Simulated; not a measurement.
## A ladder of methods for GeH3O (SMILES [O][GeH3])

GeH3O: 5 atoms, total charge 0, spin state doublet. SMILES: `[O][GeH3]`. Geometry: optimised at PBE0/def2-SVP.

```xyz
5

O    -1.4464    0.4237    0.7815
Ge    0.0671   -0.0591   -0.0569
H    -0.1582   -0.0903   -1.5783
H     0.5532   -1.4196    0.4715
H     1.0341    1.0716    0.3408
```

Quantity: the adiabatic ionisation energy (to the singlet cation, shapes relaxed at PBE0/def2-SVP, no zero-point term), in eV. The values are calculated.

```
               level                    kind  program  value (eV)  less CCSD(T)/def2-TZVPP  CPU time (all runs)
   USVWN5/def2-TZVPP                     LDA  unnamed        5.64                    -0.34                6.1 s
     UPBE/def2-TZVPP                     GGA  unnamed        5.91                    -0.07                 13 s
 U-r2SCAN/def2-TZVPP                meta-GGA  unnamed        6.17                    +0.19                 33 s
 UPBE0-D4/def2-TZVPP           global hybrid  unnamed        6.06                    +0.08                 12 s
U-wB97M-V/def2-TZVPP  range-separated hybrid  unnamed        5.92                    -0.06                 44 s
  RPA@PBE/def2-TZVPP                     RPA  unnamed        6.38                    +0.40                 22 s
     UMP2/def2-TZVPP     perturbation theory  unnamed        5.58                    -0.40                 12 s
 UCCSD(T)/def2-TZVPP   coupled cluster or CI  unnamed        5.98                     0.00                 51 s
```

Differences are taken from UCCSD(T)/def2-TZVPP for orientation; it has basis-set and higher-order errors of its own. All-electron rows without a relativistic Hamiltonian named are non-relativistic. The values span 5.58 to 6.38 eV. In the correlated wave-function rows the outer d shell of Ge is correlated, in sets not made for it. In so small a basis fixed costs decide the times, and correlated methods can beat functionals. Times are those of the runs behind each value, whatever else they computed, on shared processors: orders of magnitude only.

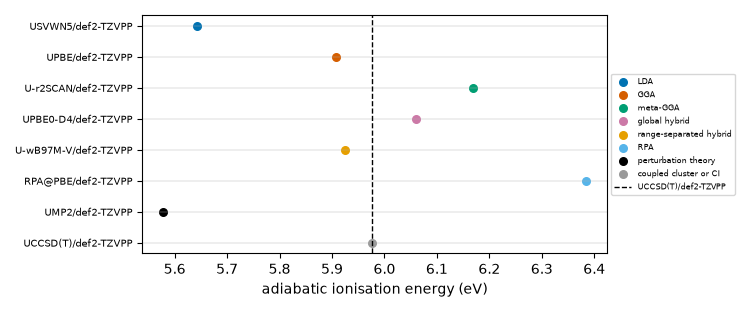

The values of the table, level by level.

Cost: 16 timed runs behind this (inputs of 5 atoms) needed 0.99 to 37 s of wall time each (median 8.7 s), on one thread of Arm Neoverse V1. Launch command of the longest: `dft run job.yaml --threads 1 --pin off --max-ram 3480MiB --events-out events.jsonl --progress --plain --runs-dir runs`. The hosts were shared with other jobs. The program was a development build.
